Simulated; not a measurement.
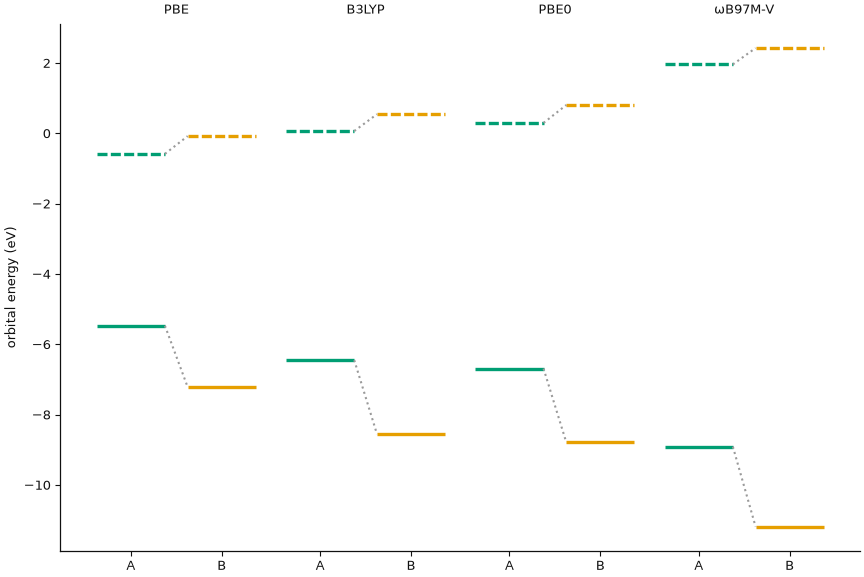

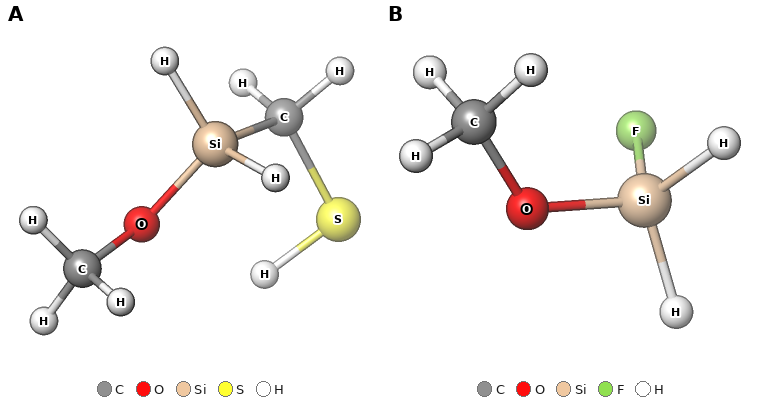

One change: A, C₂H₈OSSi (SMILES CO[SiH2]CS), becomes B, CH₅FOSi (SMILES CO[SiH2]F). CH₃S (bound through C) on Si is replaced by F. HOMO (solid) and LUMO (dashed) computed in def2-TZVPP at PBE0-D4/def2-TZVP geometries, both minima by their frequencies, gas phase. Empty levels above zero depend strongly on the basis.

Question: What does the change do to HOMO and LUMO?

Answer: PBE: the HOMO falls by 1.74 eV, the LUMO rises by 0.51 eV, and the separation goes from 4.89 to 7.14 eV. B3LYP: the HOMO falls by 2.10 eV, the LUMO rises by 0.48 eV, and the separation goes from 6.51 to 9.10 eV. PBE0: the HOMO falls by 2.10 eV, the LUMO rises by 0.51 eV, and the separation goes from 6.99 to 9.60 eV. ωB97M-V: the HOMO falls by 2.28 eV, the LUMO rises by 0.47 eV, and the separation goes from 10.87 to 13.61 eV.

Question: Do the functionals agree on the effect?

Answer: They agree on the direction for both levels; the HOMO shift lies between −2.28 and −1.74 eV and the LUMO shift between 0.47 and 0.51 eV, while the separations themselves differ by up to 6.5 eV between functionals.

Note: one conformer of each flexible molecule.
